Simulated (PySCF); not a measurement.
Run report: C5H14P2Si, NMR shielding calculation

System: C5H14P2Si.
Method: GIAO PBE0/pcSseg-1 NMR shielding, non-relativistic, IEF-PCM dimethylsulfoxide (PySCF 2.14.0).

The geometry comes from this level: PBE0-D3(BJ)/def2-SVP. It belongs to a series of runs on one base structure; here: solvent dimethylsulfoxide. Figures and captions count atoms from 1; the log counts them from 0 in places.

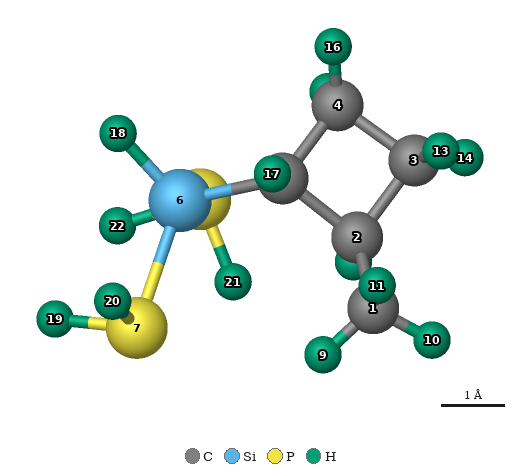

The input geometry (ball-and-stick view, seen at a tilt; atoms are numbered from 1 in the order of the input). Bond lengths as drawn: C–C 1.51 to 1.55 Å, C–H 1.10 to 1.11 Å, C–Si 1.88 Å, H–P 1.43 Å, H–Si 1.50 Å and P–Si 2.27 Å.

## Input file
```
{"job": {"kind": "nmr", "xc": "PBE0", "basis": "pcSseg-1", "solvent": "dimethylsulfoxide", "pop": false}, "charge": 0, "multiplicity": 1}
C     -1.772755    -1.392771     0.576518
C     -1.211195    -0.034700     0.224704
C     -2.020779     0.920400    -0.676257
C     -0.710718     1.339359    -1.365091
C     -0.052585     0.052921    -0.808170
Si     1.724031     0.084036    -0.186926
P      2.095027    -1.835700     0.963623
P      1.965783     1.879497     1.182695
H     -1.030673    -2.000975     1.118693
H     -2.664259    -1.302361     1.217408
H     -2.065599    -1.944620    -0.331719
H     -0.924446     0.496561     1.150498
H     -2.672843     0.352145    -1.359539
H     -2.622699     1.702064    -0.187665
H     -0.284169     2.249053    -0.911897
H     -0.716882     1.470361    -2.457040
H     -0.159108    -0.769557    -1.538756
H      2.689879     0.280019    -1.315695
H      3.509222    -1.648963     1.045777
H      2.175654    -2.660089    -0.203104
H      1.375798     1.227618     2.310314
H      3.297606     1.529738     1.565573
```

The first line tells a small driver script what to run in PySCF; the rest is the geometry in Å.

Run as:
```bash
OMP_NUM_THREADS=1 python <driver script> task.json out
```

## What the program printed
```
coarse grid: 18984 points
cycle   1  E = -1170.3714456300  dE =  5.133e-01  |g| = 3.867e-01  |ddm| = 4.138e+00
cycle   2  E = -1170.3609641822  dE =  1.048e-02  |g| = 4.457e-01  |ddm| = 8.267e-01
cycle   3  E = -1170.4133201444  dE = -5.236e-02  |g| = 4.980e-02  |ddm| = 4.790e-01
cycle   4  E = -1170.4138018282  dE = -4.817e-04  |g| = 2.268e-02  |ddm| = 7.067e-02
cycle   5  E = -1170.4139208043  dE = -1.190e-04  |g| = 4.171e-03  |ddm| = 2.313e-02
cycle   6  E = -1170.4139248374  dE = -4.033e-06  |g| = 1.314e-03  |ddm| = 5.797e-03
final grid: 167032 points
cycle   7  E = -1170.4638556771  dE = -4.423e-05  |g| = 8.868e-03  |ddm| = 4.320e-02
cycle   8  E = -1170.4638454807  dE =  1.020e-05  |g| = 1.094e-02  |ddm| = 1.989e-02
cycle   9  E = -1170.4638767094  dE = -3.123e-05  |g| = 8.059e-04  |ddm| = 1.093e-02
cycle  10  E = -1170.4638768540  dE = -1.445e-07  |g| = 1.912e-04  |ddm| = 9.791e-04
cycle  11  E = -1170.4638768623  dE = -8.336e-09  |g| = 5.286e-05  |ddm| = 2.045e-04
cycle  12  E = -1170.4638768630  dE = -6.694e-10  |g| = 1.581e-05  |ddm| = 7.717e-05
```

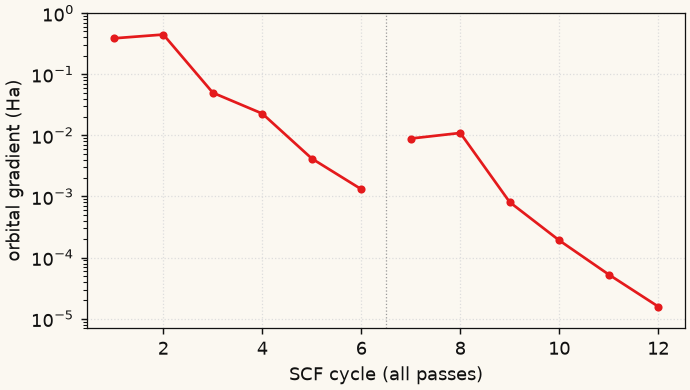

Convergence of the self-consistent field: orbital gradient against the SCF cycle. The dotted line marks the change from a coarse to the final integration grid. The first 6 cycles use a coarse grid, the final grid takes over at cycle 7, and the field converges after 12 cycles in all.

```
converged SCF energy = -1170.4638768630

GIAO shielding tensors (ppm)
atom      isotropic    diamagn.    paramagn.     s11        s22        s33       span
  0 C      160.338     245.914     -85.575    145.257    150.875    184.883     39.626
  1 C      149.616     247.896     -98.281    130.580    156.087    162.181     31.601
  2 C      152.211     252.977    -100.766    139.898    144.911    171.823     31.925
  3 C      162.661     250.385     -87.723    147.946    163.227    176.811     28.866
  4 C      154.986     253.308     -98.322    139.877    150.615    174.466     34.590
  5 Si     364.573     881.696    -517.123    313.415    379.033    401.272     87.857
  6 P      583.322     968.303    -384.981    515.570    585.834    648.563    132.993
  7 P      593.297     968.192    -374.894    539.786    582.039    658.067    118.282
  8 H       30.007      30.432      -0.425     24.110     30.461     35.450     11.341
  9 H       30.108      28.466       1.642     25.895     26.871     37.558     11.663
 10 H       30.435      30.427       0.008     27.095     28.610     35.599      8.504
 11 H       29.264      33.618      -4.354     26.678     29.453     31.660      4.981
 12 H       29.558      31.645      -2.087     26.517     27.810     34.347      7.830
 13 H       29.304      30.448      -1.144     25.320     26.184     36.408     11.089
 14 H       29.342      31.529      -2.187     24.963     30.074     32.990      8.028
 15 H       29.554      30.357      -0.803     25.432     26.221     37.009     11.577
 16 H       29.636      34.043      -4.407     26.912     29.867     32.131      5.219
 17 H       26.367      30.203      -3.836     23.327     24.078     31.695      8.367
 18 H       29.245      29.023       0.222     23.565     26.640     37.529     13.964
 19 H       29.019      29.615      -0.596     23.448     26.298     37.311     13.863
 20 H       29.415      30.362      -0.946     24.679     27.762     35.805     11.125
 21 H       29.530      29.320       0.210     24.345     26.564     37.680     13.335
```

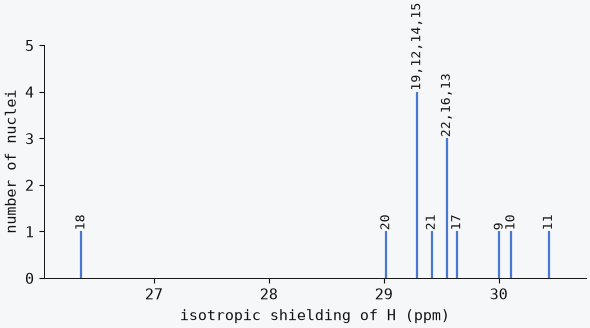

Isotropic shieldings of the hydrogen nuclei in this fixed geometry, labelled by atom number; shielding grows to the right, so chemical shift grows to the left. The least shielded is H18 (26.4 ppm), the most shielded H11 (30.4 ppm).

## Summary

- outcome: converged
- total energy: −1170.463877 hartree
- HOMO: −7.18 eV
- LUMO: 0.28 eV
- dipole moment: 1.45 D
- isotropic shielding, C: 149.6 to 162.7 ppm
- isotropic shielding, Si: 364.6 ppm
- isotropic shielding, P: 583.3 to 593.3 ppm
- isotropic shielding, H: 26.4 to 30.4 ppm
- hardware: 1 CPU thread, shared host
- wall time: 2 min
- peak memory: 1.2 GiB

Hardware: one thread of Intel Xeon at 2.5 GHz. The machine was shared with other jobs.
